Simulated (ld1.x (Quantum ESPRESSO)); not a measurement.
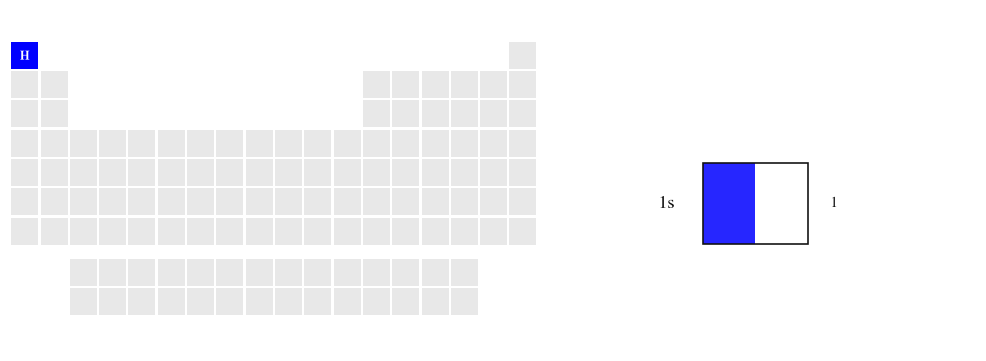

Fig. 1: Left, the place of hydrogen in the periodic table; right, the valence shells of the reference configuration: a box for each of the 2l + 1 orbitals, shaded by the share of the shell that is filled, with the electron count at the right.

## Run report: H, pseudopotential generation

Hydrogen (H, Z = 1), core none, reference valence 1s1, valence charge 1. Computed at this level: ultrasoft potential, PBE, non-relativistic, made with ld1.x (Quantum ESPRESSO) 7.5.

Input:
```
 &input
   title='H', zed=1., rel=0, dft='PBE', iswitch=3,
   config='1s1 2p-2',
   nld=2, rlderiv=1.75, eminld=-2.0, emaxld=5.0, deld=0.02
 /
 &inputp
   pseudotype=3, tm=.true., lloc=-1, rcloc=1.55,
   nlcc=.false.,
   file_pseudopw='H.UPF', file_wfcaegen='ae.wfc', file_wfcncgen='nc.wfc', file_beta='beta', file_chi='chi', file_wfcusgen='us.wfc'
 /
4
1S  1  0   1.00   0.00  1.25  1.60  0.0
1S  1  0   0.00   1.33  1.25  1.60  0.0
2P  2  1  -2.00  -0.05  1.30  1.50  0.0
2P  2  1  -2.00   0.80  1.30  1.50  0.0
 &test
   configts(1)='1s1'
 /
```

Input of the test run:
```
 &input
   title='H', zed=1., rel=0, dft='PBE', iswitch=2,
   config='1s1 2p-2'
 /
 &test
   file_pseudo='H.UPF', nconf=2,
   configts(1)='1s1',
   configts(2)='1s0.5'
 /
```

Command:
```bash
ld1.x < H.in > H.out
```

Output:
```
     Program LD1 v.7.5
     --------------------------- All-electron run ----------------------------

     H

     atomic number is  1.00
     dft =PBE   lsd =0 sic =0 latt =0  beta=0.20 tr2=1.0E-14
     Exchange-correlation= PBE
                           (   1   4   3   4   0   0   0)
     mesh = 929 r(mesh) =  99.48432 a.u. xmin = -7.00 dx = 0.01250
     1 Ry =  13.60569312 eV

     n l     nl                  e(Ry)          e(Ha)          e(eV)
     1 0     1S 1( 1.00)        -0.4772        -0.2386        -6.4927

     final scf error:  5.2E-15 reached in  20 iterations

     Etot =      -0.917874 Ry,      -0.458937 Ha,     -12.488311 eV

     Ekin =       0.894488 Ry,       0.447244 Ha,      12.170134 eV
     Encl =      -1.889246 Ry,      -0.944623 Ha,     -25.704507 eV
     Eh   =       0.579617 Ry,       0.289809 Ha,       7.886098 eV
     Exc  =      -0.502733 Ry,      -0.251367 Ha,      -6.840036 eV

     normalization and overlap integrals

     s(1S/1S) =  1.000000  <r> =   1.6358  <r2> =    3.6635  r(max) =   1.0253

     ------------------------ End of All-electron run ------------------------

     --------------------- Generating US pseudopotential ---------------------

      Generating local potential from pseudized AE potential:
      Matching radius rcloc =   1.5500

      Local pseudo, rcloc= 1.568 Estimated cut-off energy=     9.45 Ry

      Wfc   1S  rcut= 1.252  Using Troullier-Martins method
      Wfc-us  1S rcutus= 1.608  Estimated cut-off energy=    17.96 Ry

      Wfc   1S  rcut= 1.252  Using Troullier-Martins method
      Wfc-us  1S rcutus= 1.608  Estimated cut-off energy=    33.71 Ry

      Wfc   2P  rcut= 1.284  Using Troullier-Martins method
      Wfc-us  2P rcutus= 1.492  Estimated cut-off energy=    30.84 Ry

      Wfc   2P  rcut= 1.284  Using Troullier-Martins method
      Wfc-us  2P rcutus= 1.492  Estimated cut-off energy=    31.79 Ry

     ------------------- End of pseudopotential generation -------------------

     --------------------------- All-electron run ----------------------------

     H

     atomic number is  1.00
     dft =PBE   lsd =0 sic =0 latt =0  beta=0.20 tr2=1.0E-14
     Exchange-correlation= PBE
                           (   1   4   3   4   0   0   0)
     mesh = 929 r(mesh) =  99.48432 a.u. xmin = -7.00 dx = 0.01250
     1 Ry =  13.60569312 eV

     n l     nl                  e(Ry)          e(Ha)          e(eV)
     1 0     1S 1( 1.00)        -0.4772        -0.2386        -6.4927

     final scf error:  5.2E-15 reached in  20 iterations

     Etot =      -0.917874 Ry,      -0.458937 Ha,     -12.488311 eV

     Ekin =       0.894488 Ry,       0.447244 Ha,      12.170134 eV
     Encl =      -1.889246 Ry,      -0.944623 Ha,     -25.704507 eV
     Eh   =       0.579617 Ry,       0.289809 Ha,       7.886098 eV
     Exc  =      -0.502733 Ry,      -0.251367 Ha,      -6.840036 eV

     normalization and overlap integrals

     s(1S/1S) =  1.000000  <r> =   1.6358  <r2> =    3.6635  r(max) =   1.0253

     ------------------------ End of All-electron run ------------------------

     Computing logarithmic derivative in   1.74415
     Computing logarithmic derivative in   1.74415
     Computing the partial wave expansion
     R is outside the sphere for l=    0 j= 0.00
     R is outside the sphere for l=    0 j= 0.00
     R is outside the sphere for l=    1 j= 0.00
     R is outside the sphere for l=    1 j= 0.00

     ---------------------- Testing the pseudopotential ----------------------

     H

     atomic number is  1.00   valence charge is  1.00
     dft =PBE   lsd =0 sic =0 latt =0  beta=0.20 tr2=1.0E-14
     mesh = 929 r(mesh) =  99.48432 xmin = -7.00 dx = 0.01250

     n l     nl             e AE (Ry)        e PS (Ry)    De AE-PS (Ry)
     1 0     1S   1( 1.00)       -0.47720       -0.47720        0.00000

     eps = 1.4E-25  iter =  1

     Etot =      -0.917874 Ry,      -0.458937 Ha,     -12.488311 eV
     Etotps =    -0.916828 Ry,      -0.458414 Ha,     -12.474082 eV

     Ekin =       0.702088 Ry,       0.351044 Ha,       9.552397 eV
     Encl =      -1.495110 Ry,      -0.747555 Ha,     -20.342011 eV
     Ehrt =       0.578328 Ry,       0.289164 Ha,       7.868558 eV
     Ecxc =      -0.500898 Ry,      -0.250449 Ha,      -6.815062 eV
     Epseu=      -0.201237 Ry,      -0.100618 Ha,      -2.737964 eV

     ---------------------- End of pseudopotential test ----------------------
```

Output of the test run (extracts):
```
     ---------------------- Testing the pseudopotential ----------------------

     H

     atomic number is  1.00   valence charge is  1.00
     dft =PBE   lsd =0 sic =0 latt =0  beta=0.20 tr2=1.0E-14
     mesh = 929 r(mesh) =  99.48432 xmin = -7.00 dx = 0.01250

     n l     nl             e AE (Ry)        e PS (Ry)    De AE-PS (Ry)
     1 0     1S   1( 1.00)       -0.47720       -0.47720        0.00000

     eps = 1.9E-17  iter =  1

     Etot =      -0.917874 Ry,      -0.458937 Ha,     -12.488310 eV
     Etotps =    -0.916828 Ry,      -0.458414 Ha,     -12.474082 eV

     Ekin =       0.702088 Ry,       0.351044 Ha,       9.552397 eV
     Encl =      -1.495110 Ry,      -0.747555 Ha,     -20.342011 eV
     Ehrt =       0.578328 Ry,       0.289164 Ha,       7.868558 eV
     Ecxc =      -0.500898 Ry,      -0.250449 Ha,      -6.815062 eV
     Epseu=      -0.201237 Ry,      -0.100618 Ha,      -2.737964 eV

     ---------------------- End of pseudopotential test ----------------------

     ---------------------- Testing the pseudopotential ----------------------

     H

     atomic number is  1.00   valence charge is  1.00
     dft =PBE   lsd =0 sic =0 latt =0  beta=0.20 tr2=1.0E-14
     mesh = 929 r(mesh) =  99.48432 xmin = -7.00 dx = 0.01250

     n l     nl             e AE (Ry)        e PS (Ry)    De AE-PS (Ry)
     1 0     1S   1( 0.50)       -0.93202       -0.93122       -0.00080

     eps = 7.9E-15  iter =  8

     Etot =      -0.567893 Ry,      -0.283947 Ha,      -7.726585 eV
     Etotps =    -0.567003 Ry,      -0.283502 Ha,      -7.714473 eV
     dEtot_ae =       0.349980 Ry
     dEtot_ps =       0.349825 Ry,   Delta E=       0.000156 Ry

     Ekin =       0.435503 Ry,       0.217751 Ha,       5.925319 eV
     Encl =      -0.812390 Ry,      -0.406195 Ha,     -11.053130 eV
     Ehrt =       0.164557 Ry,       0.082278 Ha,       2.238908 eV
     Ecxc =      -0.233464 Ry,      -0.116732 Ha,      -3.176444 eV
     Epseu=      -0.121209 Ry,      -0.060604 Ha,      -1.649126 eV

     ---------------------- End of pseudopotential test ----------------------
```

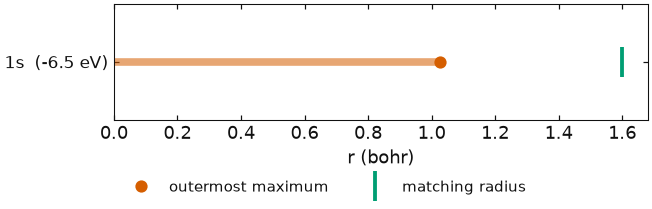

Fig. 2: Outer shells of the all-electron reference atom: each bar runs from the outermost node (or the nucleus) to the outermost maximum of u(r); the tick is the radius chosen for the pseudo-wave. Shells without a tick have no pseudo-wave of their own. Levels, nodes and maxima are from ld1.x, non-relativistic.

- Radii against the shells: 1s: 1.60 bohr, outside the maximum.

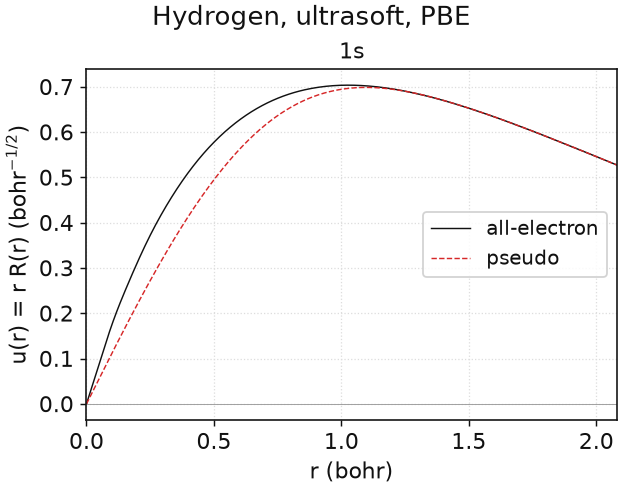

Fig. 3: All-electron valence functions (solid) with their pseudo partners (dashed). Reference configuration 1s1.

- Matching radii: 1s at 1.60 bohr. The curves merge smoothly, so the plot gives these only roughly.
- Nodes of the pseudo-waves: 1s has no node.
- Cutoffs needed: 10 Ry (loose) and 15 Ry (tight), as the cutoffs, on a coarse ladder, from which the occupation-weighted sum of valence levels, in a spherical-Bessel basis at the reference potential, stays within 10 and 1 mRy of its value at 400 Ry.

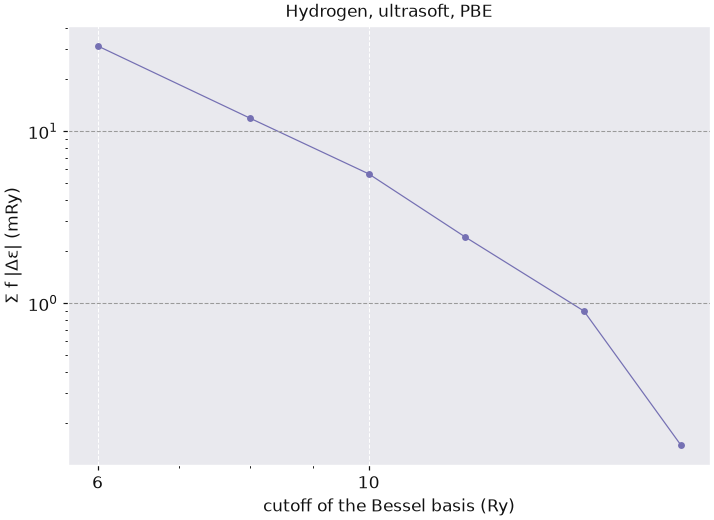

Fig. 4: The pseudo-atom Hamiltonian at the reference potential is diagonalised in spherical Bessel functions (20 bohr box) up to the cutoff. Curve: occupation-weighted sum of the valence levels' distances from their values at 400 Ry.

- Cutoffs for 10 and 1 mRy in the occupation-weighted sum of levels: 10 Ry and 15 Ry, on the ladder of cutoffs that was run.
- Error at 6 Ry: about 31 mRy.

Summary:

- outcome: generated
- cutoffs needed: 10 Ry and 15 Ry (the cutoffs, on a coarse ladder, from which the occupation-weighted sum of valence levels, in a spherical-Bessel basis at the reference potential, stays within 10 and 1 mRy of its value at 400 Ry); ghost states and empty shells don't enter this sum
- ghost test: no ghost state below the valence levels in the s, p, d, f channels (spherical-Bessel basis up to 400 Ry, 20 bohr box)
- lowest eigenvalue of the overlap operator S in a Bessel basis (separate test): 0.99 (p channel)
- range over which the phases arctan(r u′/u) at the test radius agree within 0.05 rad (a looser test near the poles than one of phase shifts): s: up to about 4.2 Ry; p: over the whole range computed
- hardware: 1 CPU thread, shared host

The calculation behind this needed 0.27 s (wall time) on one thread (processor not recorded).
